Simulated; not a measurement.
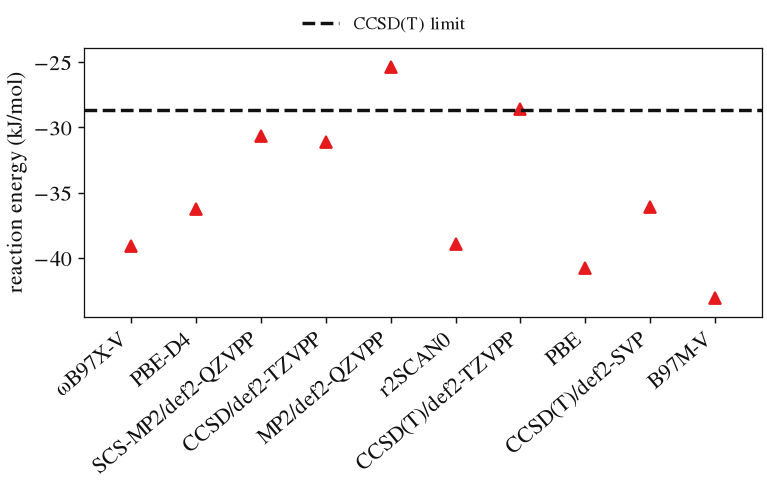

Electronic reaction energy of CH₅FOSn (C[O][SnH2][F]) + HF (F) → SnH₂F₂ ([F][SnH2][F]) + CH₄O (CO) (SMILES in brackets) at several levels (functionals in def2-TZVPP unless a basis is named), isolated molecules at PBE0-D4 triple-zeta geometries, minima by their frequencies, no zero-point or thermal terms. The line is frozen-core CCSD(T) at the basis limit (MP2 extrapolated from triple and quadruple zeta, plus CCSD(T) less MP2 in a smaller set). No dispersion term is added to r2SCAN0 and PBE. The distance of SCS-MP2/def2-QZVPP, CCSD/def2-TZVPP, MP2/def2-QZVPP, CCSD(T)/def2-TZVPP and CCSD(T)/def2-SVP to the limit includes basis error. Core potentials past Kr.

> What range do the values span, the line included?

From −43.1 kJ/mol (B97M-V) to −25.4 kJ/mol (MP2/def2-QZVPP).

> What do zero-point energy and temperature add?

Zero-point change 6.3 kJ/mol; at 298.15 K and 1 bar the CCSD(T) limit plus thermal terms gives an enthalpy of reaction of −25.6 and a free energy of −27.9 kJ/mol (harmonic PBE0-D4 modes, ideal gas).

Caveats: outer-core shells are correlated without core-valence functions, which makes the correlated values less sure; spin-orbit coupling is left out, and with Sn it can shift these values; one conformer of each flexible molecule.
